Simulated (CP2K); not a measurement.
# CH3F3Si (methyltrifluorosilane): revPBE-D3(BJ)/TZV2P-MOLOPT-PBE-GTH (core potential)

What is the energy change on altering one bond length of CH3F3Si (methyltrifluorosilane) at revPBE-D3(BJ)/TZV2P-MOLOPT-PBE-GTH (core potential)? 

The results are computed with CP2K 2026.2.

1 further run of the same task is left out (set aside as unsound or not needed).

## Step 1: The system as given

CH3F3Si: 8 atoms, total charge 0, spin state singlet. As SMILES, `C[Si](F)(F)F`. The shape is that of a PBE0-D4/def2-TZVP optimisation.

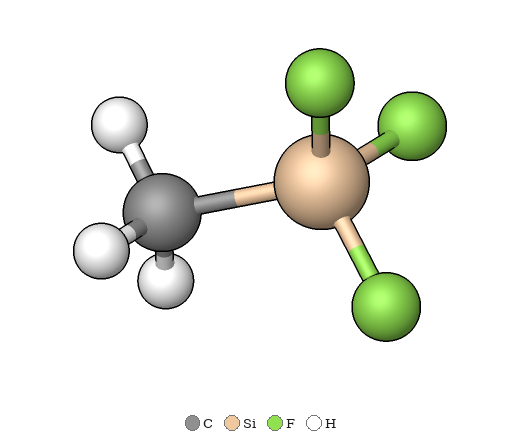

The structure, seen from a chosen angle (carbon grey, silicon light orange, fluorine green, hydrogen white).

## Step 2: The energy at revPBE-D3(BJ)/TZV2P-MOLOPT-PBE-GTH (core potential)

File molecule.inp:

```
&GLOBAL
 PROJECT molecule
 RUN_TYPE ENERGY
 PRINT_LEVEL MEDIUM
&END GLOBAL

&FORCE_EVAL
 METHOD QS
 &DFT
  BASIS_SET_FILE_NAME BASIS_MOLOPT_UZH
  POTENTIAL_FILE_NAME POTENTIAL_UZH
  CHARGE 0
  MULTIPLICITY 1
  &QS
   METHOD GPW
   EPS_DEFAULT 1.0E-10
  &END QS
  &MGRID
   CUTOFF 400
   REL_CUTOFF 50
   NGRIDS 4
  &END MGRID
  &POISSON
   PERIODIC NONE
   POISSON_SOLVER MULTIPOLE
  &END POISSON
  &SCF
   SCF_GUESS ATOMIC
   EPS_SCF 1.0E-06
   MAX_SCF 80
   ADDED_MOS 10
   &DIAGONALIZATION
    ALGORITHM STANDARD
   &END DIAGONALIZATION
   &MIXING
    METHOD PULAY_MIXING
    ALPHA 0.2
    NBUFFER 8
   &END MIXING
  &END SCF
  ! exchange and correlation
  &XC
   &XC_FUNCTIONAL
    &PBE
     PARAMETRIZATION REVPBE
    &END PBE
   &END XC_FUNCTIONAL
   &VDW_POTENTIAL
    POTENTIAL_TYPE PAIR_POTENTIAL
    &PAIR_POTENTIAL
     TYPE DFTD3(BJ)
     PARAMETER_FILE_NAME dftd3.dat
     REFERENCE_FUNCTIONAL revPBE
     R_CUTOFF 15
    &END PAIR_POTENTIAL
   &END VDW_POTENTIAL
  &END XC
  &PRINT
   &MOMENTS
    PERIODIC F
    REFERENCE COM
    MAX_MOMENT 1
   &END MOMENTS
   &MO ON
    ENERGIES T
    OCCUPATION_NUMBERS T
    NDIGITS 6
    &EACH
     QS_SCF 0
    &END EACH
    ADD_LAST NUMERIC
   &END MO
   &HIRSHFELD OFF
   &END HIRSHFELD
  &END PRINT
 &END DFT
 ! structure
 &SUBSYS
  &CELL
   ABC [angstrom] 10.6 9.9 10.5
   PERIODIC NONE
  &END CELL
  &COORD
   UNIT bohr
   C     -1.5217964    -0.3452530     0.9902165
   Si     1.3280995     0.2673962    -0.8624710
   F      3.7291855    -1.0340581     0.3386389
   F      1.0760101    -0.7615596    -3.6517068
   F      1.9161823     3.1860782    -1.0540892
   H     -1.8938835    -2.3719842     1.0950963
   H     -1.3044779     0.3777563     2.9103672
   H     -3.1554647     0.5739098     0.1283124
  &END COORD
  &TOPOLOGY
   &CENTER_COORDINATES
   &END CENTER_COORDINATES
  &END TOPOLOGY
  &KIND C
   BASIS_SET TZV2P-MOLOPT-PBE-GTH-q4
   POTENTIAL GTH-PBE-q4
  &END KIND
  &KIND Si
   BASIS_SET TZV2P-MOLOPT-PBE-GTH-q4
   POTENTIAL GTH-PBE-q4
  &END KIND
  &KIND F
   BASIS_SET TZV2P-MOLOPT-PBE-GTH-q7
   POTENTIAL GTH-PBE-q7
  &END KIND
  &KIND H
   BASIS_SET TZV2P-MOLOPT-PBE-GTH-q1
   POTENTIAL GTH-PBE-q1
  &END KIND
 &END SUBSYS
&END FORCE_EVAL
```

Started as:

```console
OMP_NUM_THREADS=1 cp2k.psmp -i molecule.inp > molecule.out 2>&1
```

The log of the run, shortened:

```text
CP2K| version string:                                       CP2K version 2026.2
[...]
 GLOBAL| Method name                                                        CP2K
[...]
 GLOBAL| Run type                                                         ENERGY
[...]
 DFT| Spin restricted Kohn-Sham (RKS) calculation                            RKS
 DFT| Multiplicity                                                             1
[...]
 DFT| Charge                                                                   0
[...]
 FUNCTIONAL| PBE:
[...]
 QS| Method:                                                                 GPW
[...]
 QS| Density cutoff [a.u.]:                                                200.0
[...]
 QS| Relative density cutoff [a.u.]:                                        25.0
[...]
                             - Atoms:                                          8
[...]
                             - Spherical basis functions:                    187
[...]
 Number of electrons:                                                         32
[...]
     1 NoMix/Diag. 0.20E+00    1.2     0.83999512       -84.0701571301 -8.41E+01
[...]
    19 Pulay/Diag. 0.20E+00    1.3     0.00000055       -84.4492998105  1.42E-06
  *** SCF run converged in    19 steps ***
[...]
  Overlap energy of the core charge distribution:               0.00000095217518
  Self energy of the core charge distribution:               -220.86886110560013
  Core Hamiltonian energy:                                     62.72077762228025
  Hartree energy:                                              92.00853319417267
  Exchange-correlation energy:                                -18.29758201357927
  Dispersion energy:                                           -0.01216845992089
  Total energy:                                               -84.44929981047218
[...]
                     Mulliken Population Analysis
 #  Atom  Element  Kind  Atomic population                           Net charge
       1     C        1          4.050817                             -0.050817
       2     Si       2          2.955066                              1.044934
       3     F        3          7.345336                             -0.345336
       4     F        3          7.345415                             -0.345415
       5     F        3          7.344485                             -0.344485
       6     H        4          0.986802                              0.013198
       7     H        4          0.986352                              0.013648
       8     H        4          0.985726                              0.014274
 # Total charge                             32.000000                  0.000000
[...]
  Dipole moment [Debye]
    X= -0.1942768E+01 Y= -0.4192976E+00 Z=  0.1263486E+01  Total=      2.3551130
 ENERGY| Total FORCE_EVAL ( QS ) energy [hartree]            -84.449299810472183
[...]
```

Wall time 27 s (1 thread of Arm Neoverse V1, shared host); peak memory 1.4 GiB.

## Step 3: The distorted shape, same level

File molecule.xyz:

```xyz
8

C     -1.821778     0.368259     0.015521
Si    -0.313678     0.692459    -0.964879
F      1.973400    -0.547200     0.179200
F     -0.447078     0.147959    -2.440879
F     -0.002478     2.236959    -1.066279
H     -2.018678    -0.704241     0.071021
H     -1.706778     0.750859     1.031621
H     -2.686278     0.854659    -0.440579
```

File calc.inp:

```
&GLOBAL
  PROJECT_NAME calc
  RUN_TYPE ENERGY
  PRINT_LEVEL MEDIUM
&END GLOBAL

&FORCE_EVAL
  METHOD QUICKSTEP
  &DFT
    BASIS_SET_FILE_NAME BASIS_MOLOPT_UZH
    POTENTIAL_FILE_NAME POTENTIAL_UZH
    ! Quickstep
    &QS
      METHOD GPW
      EPS_DEFAULT 1.0E-10
    &END QS
    &MGRID
      CUTOFF 400
      REL_CUTOFF 50
      NGRIDS 4
    &END MGRID
    &POISSON
      PERIODIC NONE
      POISSON_SOLVER MULTIPOLE
    &END POISSON
    &SCF
      SCF_GUESS ATOMIC
      EPS_SCF 1.0E-06
      MAX_SCF 150
      ADDED_MOS 10
      &DIAGONALIZATION
        ALGORITHM STANDARD
      &END DIAGONALIZATION
      &MIXING
        METHOD PULAY_MIXING
        ALPHA 0.4
        NBUFFER 4
      &END MIXING
    &END SCF
    &XC
      &XC_FUNCTIONAL
        &PBE
          PARAMETRIZATION REVPBE
        &END PBE
      &END XC_FUNCTIONAL
      &VDW_POTENTIAL
        POTENTIAL_TYPE PAIR_POTENTIAL
        &PAIR_POTENTIAL
          TYPE DFTD3(BJ)
          PARAMETER_FILE_NAME dftd3.dat
          REFERENCE_FUNCTIONAL revPBE
          R_CUTOFF 15
        &END PAIR_POTENTIAL
      &END VDW_POTENTIAL
    &END XC
    ! extra output
    &PRINT
      &MOMENTS
        PERIODIC F
        REFERENCE COM
        MAX_MOMENT 1
      &END MOMENTS
      &MO ON
        ENERGIES T
        OCCUPATION_NUMBERS T
        NDIGITS 6
        &EACH
          QS_SCF 0
        &END EACH
        ADD_LAST NUMERIC
      &END MO
      &HIRSHFELD OFF
      &END HIRSHFELD
    &END PRINT
  &END DFT
  ! structure
  &SUBSYS
    &CELL
      ABC 11.7 9.9 10.5
      PERIODIC NONE
    &END CELL
    &TOPOLOGY
      COORD_FILE_NAME molecule.xyz
      COORD_FILE_FORMAT XYZ
      &CENTER_COORDINATES
      &END CENTER_COORDINATES
    &END TOPOLOGY
    &KIND C
      BASIS_SET TZV2P-MOLOPT-PBE-GTH-q4
      POTENTIAL GTH-PBE-q4
    &END KIND
    &KIND Si
      BASIS_SET TZV2P-MOLOPT-PBE-GTH-q4
      POTENTIAL GTH-PBE-q4
    &END KIND
    &KIND F
      BASIS_SET TZV2P-MOLOPT-PBE-GTH-q7
      POTENTIAL GTH-PBE-q7
    &END KIND
    &KIND H
      BASIS_SET TZV2P-MOLOPT-PBE-GTH-q1
      POTENTIAL GTH-PBE-q1
    &END KIND
  &END SUBSYS
&END FORCE_EVAL
```

Started as:

```console
OMP_NUM_THREADS=1 cp2k.psmp calc.inp > calc.out
```

The log of the run, shortened:

```text
CP2K| version string:                                       CP2K version 2026.2
[...]
 GLOBAL| Method name                                                        CP2K
[...]
 GLOBAL| Run type                                                         ENERGY
[...]
 DFT| Spin restricted Kohn-Sham (RKS) calculation                            RKS
 DFT| Multiplicity                                                             1
[...]
 DFT| Charge                                                                   0
[...]
 FUNCTIONAL| PBE:
[...]
 QS| Method:                                                                 GPW
[...]
 QS| Density cutoff [a.u.]:                                                200.0
[...]
 QS| Relative density cutoff [a.u.]:                                        25.0
[...]
                             - Atoms:                                          8
[...]
                             - Spherical basis functions:                    187
[...]
 Number of electrons:                                                         32
[...]
     1 NoMix/Diag. 0.40E+00    1.5     0.85056421       -83.8642006077 -8.39E+01
[...]
    39 Pulay/Diag. 0.40E+00    1.7     0.00000098       -84.2822177960 -1.83E-07
  *** SCF run converged in    39 steps ***
[...]
  Overlap energy of the core charge distribution:               0.00000094182237
  Self energy of the core charge distribution:               -220.86886110560013
  Core Hamiltonian energy:                                     62.13503361750998
  Hartree energy:                                              92.55098901742402
  Exchange-correlation energy:                                -18.08718231929867
  Dispersion energy:                                           -0.01219794783366
  Total energy:                                               -84.28221779597608
[...]
  Dipole moment [Debye]
    X= -0.6412795E+01 Y=  0.1669473E+01 Z= -0.4598518E+00  Total=      6.6424805
 ENERGY| Total FORCE_EVAL ( QS ) energy [hartree]            -84.282217795976081
[...]
```

Run time: 65 s. Hardware: 1 thread of Arm Neoverse V1, shared host; peak memory 1.3 GiB.

## Step 4: Summary of results

At revPBE-D3(BJ)/TZV2P-MOLOPT-PBE-GTH (core potential):

| quantity | value |
| --- | --- |
| first shape: total energy | -84.44930 Eh |
| first shape: dipole moment | 2.36 D |
| first shape: HOMO energy | -8.85 eV |
| first shape: LUMO energy | -0.27 eV |
| first shape: HOMO–LUMO gap | 8.58 eV |
| first shape: dispersion energy | -31.95 kJ/mol |
| distorted shape: total energy | -84.28222 Eh |
| distorted shape: dipole moment | 6.64 D |
| distorted shape: HOMO energy | -6.26 eV |
| distorted shape: LUMO energy | -4.66 eV |
| distorted shape: HOMO–LUMO gap | 1.60 eV |
| distorted shape: dispersion energy | -32.03 kJ/mol |
| energy change with the Si2–F3 bond stretched from 1.579 to 2.842 Å | 4.547 eV |

**Reading.** One bond (distorted shape) is far stretched, which a spin-restricted single reference describes badly; a broken-symmetry solution may lie lower. With the Si2–F3 bond stretched from 1.579 to 2.842 Å the energy rises by 4.55 eV (105 kcal/mol). The first shape isn't relaxed at this level, so the change isn't measured from a minimum. A restricted reference can't describe the breaking bond well at this length.
